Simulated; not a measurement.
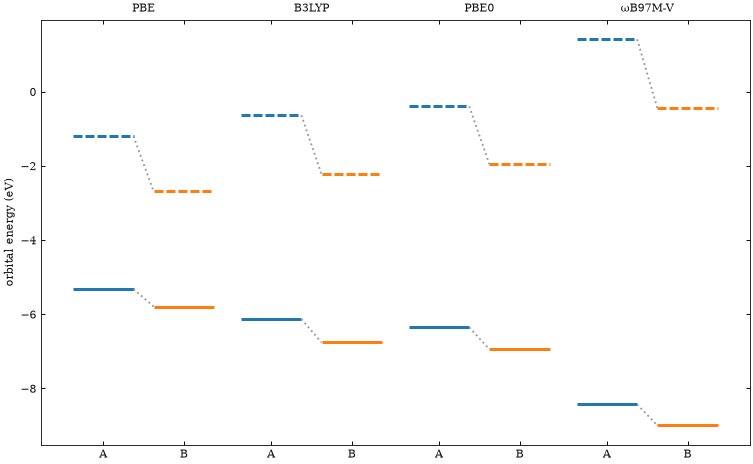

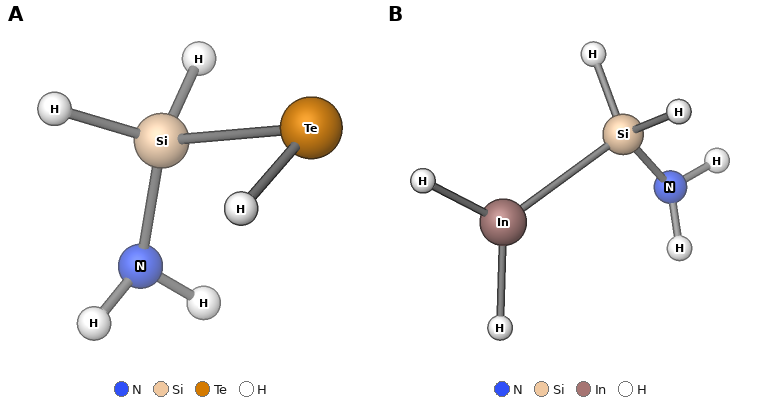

One change: A, SiNH₅Te (SMILES N[SiH2][TeH]), becomes B, InSiNH₆ (SMILES N[SiH2][InH2]). TeH on Si is replaced by InH₂. HOMO (solid) and LUMO (dashed) computed in def2-TZVPP at PBE0-D4/def2-TZVP geometries, both minima by their frequencies, gas phase. Empty levels above zero depend strongly on the basis.

Question: What does the change do to HOMO and LUMO?

Answer: PBE: the HOMO falls by 0.47 eV, the LUMO falls by 1.49 eV, and the separation goes from 4.12 to 3.10 eV. B3LYP: the HOMO falls by 0.63 eV, the LUMO falls by 1.59 eV, and the separation goes from 5.49 to 4.53 eV. PBE0: the HOMO falls by 0.59 eV, the LUMO falls by 1.56 eV, and the separation goes from 5.96 to 4.98 eV. ωB97M-V: the HOMO falls by 0.56 eV, the LUMO falls by 1.85 eV, and the separation goes from 9.84 to 8.56 eV.

Question: Do the functionals agree on the effect?

Answer: They agree on the direction for both levels; the HOMO shift lies between −0.63 and −0.47 eV and the LUMO shift between −1.85 and −1.49 eV, while the separations themselves differ by up to 5.7 eV between functionals.

Known limits of this run: core potentials past krypton; spin-orbit coupling is left out, and with In and Te it can shift these values.
